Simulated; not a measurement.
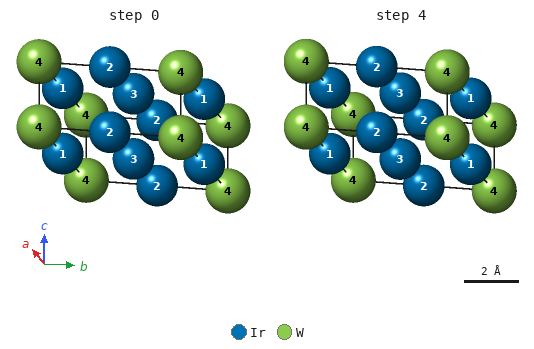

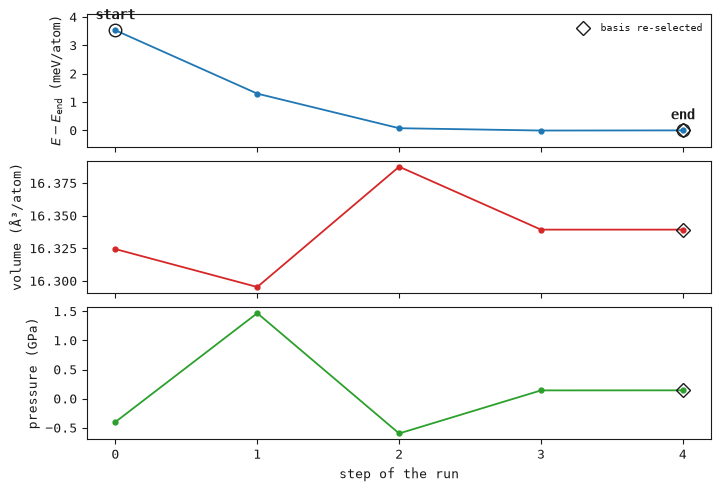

First and last geometry of a relaxation of a crystal of Ir3W (a generated structure, set up in P6/mmm) (coarse preliminary run), with the history of the run. The picture is a spheres-only view of the cell of the calculation, seen from a free direction.

Computed with DFT PBE, scalar-relativistic, plane waves, PAW. Settings: plane-wave cutoff 420 eV; k-point mesh 6 × 6 × 6; occupations gaussian; smearing width 0.1 eV; no spin polarisation; cell and atoms relaxed; force threshold 0.04 eV/Å; at most 70 steps.

**What do the curves and the structures tell?**

It converged. The atoms keep their places relative to the cell (all moves are under 0.005 Å). Cell: a = b 5.355 → 5.329 Å (−0.5 %), c 2.630 → 2.657 Å (+1.1 %). Volume +0.1 %. Among the contacts that change: Ir1–Ir1 2.630 → 2.657 Å, W4–W4 2.630 → 2.657 Å, Ir1–W4 2.677 → 2.665 Å, Ir1–Ir2 2.677 → 2.665 Å. The space group stays P6/mmm (No. 191). After 3 accepted moves (4 points after the start) the energy has fallen by 3.5 meV per atom. All forces vanish by symmetry, so only the cell relaxes. Pressure: −0.40 GPa at the start and 0.14 GPa at the end. The SCF was repeated once at an unchanged geometry on a basis and grid sized afresh for the cell, which shifted the energy by less than 0.05 meV per atom at most.

| step | E − E(0), meV/atom | pressure, GPa | volume, Å³/atom | note |
| --- | --- | --- | --- | --- |
| 0 | 0.00 | -0.40 | 16.324 |  |
| 1 | -2.24 | 1.47 | 16.295 |  |
| 2 | -3.46 | -0.60 | 16.388 |  |
| 3 | -3.54 | 0.14 | 16.339 |  |
| 4 | -3.53 | 0.14 | 16.339 | same geometry, new basis |

Limits of the set-up: the k-point mesh is coarse for a cell with partly filled bands.

Cost: the PBE cell relaxation behind this (4 atoms in its input) took 12 s of wall time on one thread of Intel Xeon Platinum 8488C (Sapphire Rapids), with a peak memory of 0.45 GiB. Launch command: `dft run input.yaml --threads 1 --pin off --max-ram 2560MiB --backend cpu --events-out ev --progress --plain --runs-dir out`. The host was shared, so the time is rough. The program was a development build.
